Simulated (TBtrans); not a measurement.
# What passes: diethynylbenzene-14 between two carbon chains

The transmission of diethynylbenzene-14 between two carbon chains, at zero bias (PBEsol in SIESTA and TBtrans, DZP basis). The grey steps count the channels that the perfect lead has open at each energy, the most that could pass. The atoms stand where they were built, without relaxation. Both spins are treated alike.

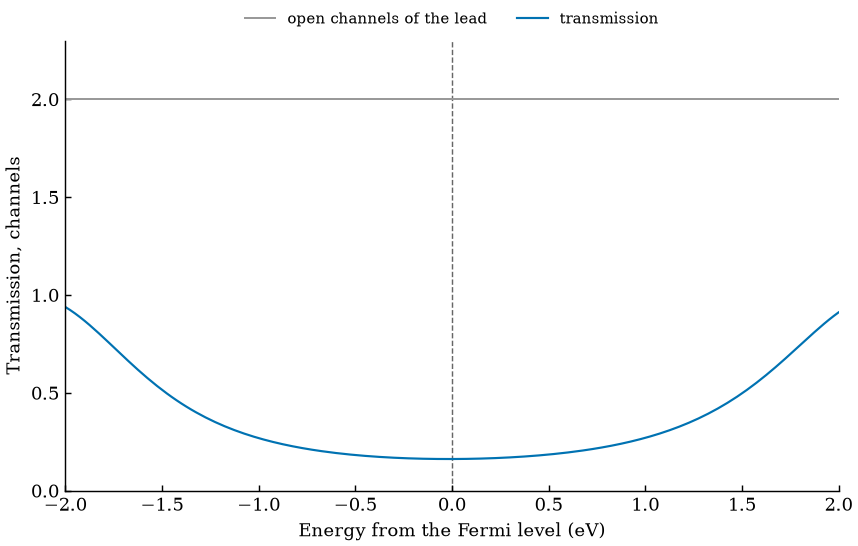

At the Fermi level the lead offers two channels for each spin, of which 0.162 gets through. That makes a conductance of 0.162 G₀ (G₀ = 2e²/h). Within this window the smallest share passes near 0.0 eV: 0.16 of two channels. The leads are straight, evenly spaced chains, which a free chain of such atoms needn't be.

Unless a measurement is named, the values are calculated.

The run (TBtrans, transmission, PBEsol, H2C13, 30 atoms, k-mesh 1×1×2, basis DZP, transverse mesh 1×1) took 2.8 s on 4 MPI ranks of Arm Neoverse V2, shared host. The earlier runs whose files it reads are not counted.
